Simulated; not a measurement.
**HF: geometry relaxation**

HF, SMILES F, computed with PBE0/aug-cc-pVTZ, RKS.

The geometry comes from this level: PBE0-D4/def2-TZVP. Figures and captions count atoms from 1; the log counts them from 0 in places.

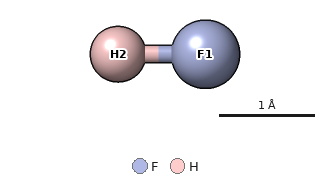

Figure 1. The input geometry (ball-and-stick view, seen on its broad side; atoms are numbered from 1 in the order of the input).

Results in brief

```json
{"quantity": "outcome", "value": "converged"}
{"quantity": "total energy", "value": "−100.390950 hartree"}
{"quantity": "basis functions", "value": "69"}
{"quantity": "largest force", "value": "0.000 eV/Å"}
{"quantity": "SCF solution under orbital rotations", "value": "stable"}
{"quantity": "HOMO", "value": "−11.84 eV"}
{"quantity": "LUMO", "value": "−0.34 eV"}
{"quantity": "dipole moment", "value": "1.81 D"}
{"quantity": "hardware", "value": "1 thread of Arm Neoverse V2, 240 GiB of memory available, shared host"}
{"quantity": "wall time", "value": "1.5 s"}
{"quantity": "peak memory", "value": "0.1 GiB"}
```

Input
```yaml
crystal:
  periodic: [false, false, false]
  atoms:
    - symbol: F
      position_ang: [-0.390000, 0.144600, -0.196400]
    - symbol: H
      position_ang: [0.390000, -0.144600, 0.196400]
basis:
  gaussian: {orbitals: aug-cc-pVTZ}
hamiltonian: {xc: pbe0}
relax: {f_tol: 0.002}
output: {orbitals: {seedname: orbitals}}
```

Launched with:
```bash
dft run molecule.yaml --threads 1 --pin off --max-ram 3480MiB --events-out events.jsonl --progress --plain --runs-dir runs
```

What the program printed
```
The last accepted step is kept in runs//last_step.txt (removed where the run ends without a failure and the disk answers)
Functional definition: PBE0
  name "PBE0"
  parameter a = 0.25
  parameter kappa = 0.804
  parameter beta = 0.06672455060314922
  exchange = (1 - a)*pbe_x(kappa = kappa, mu = beta*pi^2/3) + a*exact_x
  correlation = pbe_c(beta = beta)
275 factors; their error is unknown
mean field evaluation 1: about -2730.3642 eV, gradient 3.2e1 eV
mean field evaluation 2: about -2728.6123 eV, gradient 4.9e1 eV
mean field evaluation 4: about -2731.7760 eV, gradient 1.4e-1 eV
mean field evaluation 8: about -2731.7769 eV, gradient 8.2e-3 eV
mean field -2731.77689558 eV, -100.3909492477 hartree, gradient 7.1e-5 eV, S^2 0.000000; 0 other end points of the search recorded, 0 dependent functions left out
the calculation of the forces begins
reference -2731.77691944 eV, -100.3909501247 hartree; 5, 5 occupied and 64, 64 virtual orbitals, 275 factors
relax step   1: F+E_penalty+E_count = -2731.77689558 eV  Δ(F+E_penalty+E_count) = +0.000e0 eV  max|allowed force component| = 1.372e-2 eV/Å  Δτ_max = 0.0000 Å  (22 SCF iters, accepted)
these checks for a lower state are left out or cut short: starts, cluster_reference, orbital_swaps, neighbouring_geometries, increment
275 factors; their error is unknown
mean field evaluation 16: about -2731.7769 eV, gradient 1.6e-2 eV
mean field -2731.77689766 eV, -100.3909493241 hartree, gradient 1.4e-5 eV, S^2 0.000000; 0 other end points of the search recorded, 0 dependent functions left out
the calculation of the forces begins
reference -2731.77692152 eV, -100.3909502011 hartree; 5, 5 occupied and 64, 64 virtual orbitals, 275 factors
relax step   2: F+E_penalty+E_count = -2731.77689766 eV  Δ(F+E_penalty+E_count) = -2.079e-6 eV  max|allowed force component| = 2.768e-3 eV/Å  Δτ_max = 0.0001 Å  (16 SCF iters, accepted)
these checks for a lower state are left out or cut short: starts, cluster_reference, orbital_swaps, neighbouring_geometries, increment
275 factors; their error is unknown
mean field -2731.77689775 eV, -100.3909493273 hartree, gradient 3.5e-6 eV, S^2 0.000000; 0 other end points of the search recorded, 0 dependent functions left out
the calculation of the forces begins
reference -2731.77692161 eV, -100.3909502043 hartree; 5, 5 occupied and 64, 64 virtual orbitals, 275 factors
relax step   3: F+E_penalty+E_count = -2731.77689775 eV  Δ(F+E_penalty+E_count) = -8.799e-8 eV  max|allowed force component| = 2.260e-6 eV/Å  Δτ_max = 0.0000 Å  (16 SCF iters, accepted)
275 factors; their error is unknown
mean field evaluation 32: about -2731.7770 eV, gradient 2.0e-2 eV
```

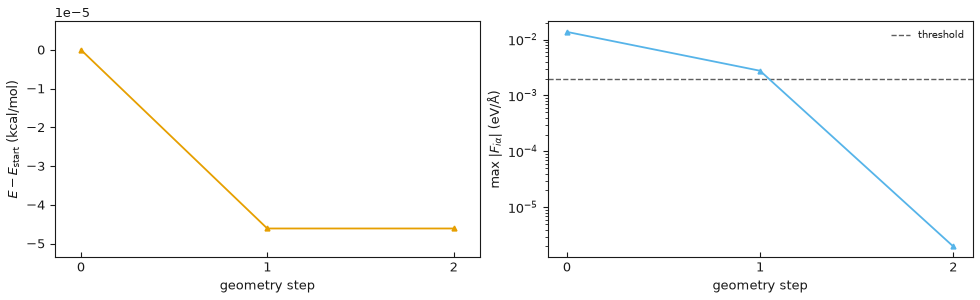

Figure 2. Progress of the relaxation, step by step (the first geometry is step 0 here and step 1 in the log). The energy falls by next to nothing (0.0 kcal/mol) in 2 geometry steps. The largest force component goes from 0.014 to under 0.0001 eV/Å. No atom moves by more than 0.005 Å after the best rigid fit.

```
mean field -2731.77689775 eV, -100.3909493273 hartree, gradient 1.3e-5 eV, S^2 0.000000; 1 other end points of the search recorded, 0 dependent functions left out
the calculation of the forces begins
reference -2731.77692161 eV, -100.3909502043 hartree; 5, 5 occupied and 64, 64 virtual orbitals, 275 factors
Total energy: -2731.77692161 eV, -100.3909502043 hartree
Atom 0 at    -0.389886     0.144558    -0.196343 Å, force    -0.000002     0.000001    -0.000001 eV/Å
Atom 1 at     0.389886    -0.144558     0.196343 Å, force     0.000002    -0.000001     0.000001 eV/Å
Dipole moment:     0.319143    -0.118329     0.160717 e Å
```

Trajectory as extended XYZ (Å, eV, eV/Å), 3 frames, from step=1 to step=3
```
2
Properties=species:S:1:pos:R:3:forces:R:3 step=1 energy=-2731.77690
F    -0.3900    0.1446   -0.1964    0.0137  -0.0051   0.0069
H     0.3900   -0.1446    0.1964   -0.0137   0.0051  -0.0069
2
Properties=species:S:1:pos:R:3:forces:R:3 step=2 energy=-2731.77690
F    -0.3899    0.1446   -0.1964    0.0028  -0.0010   0.0014
H     0.3899   -0.1446    0.1964   -0.0028   0.0010  -0.0014
2
Properties=species:S:1:pos:R:3:forces:R:3 step=3 energy=-2731.77690
F    -0.3899    0.1446   -0.1963    0.0000   0.0000   0.0000
H     0.3899   -0.1446    0.1963    0.0000   0.0000   0.0000
```

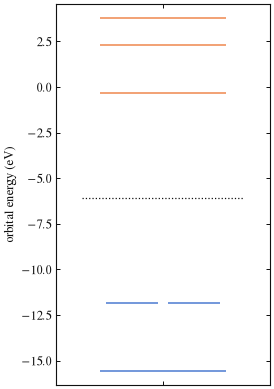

Figure 3. Orbital energies near the frontier; the dotted line parts filled from empty levels, and levels within 0.02 eV of each other stand side by side. Highest filled −11.84 eV, lowest empty −0.34 eV, 11.50 eV apart.
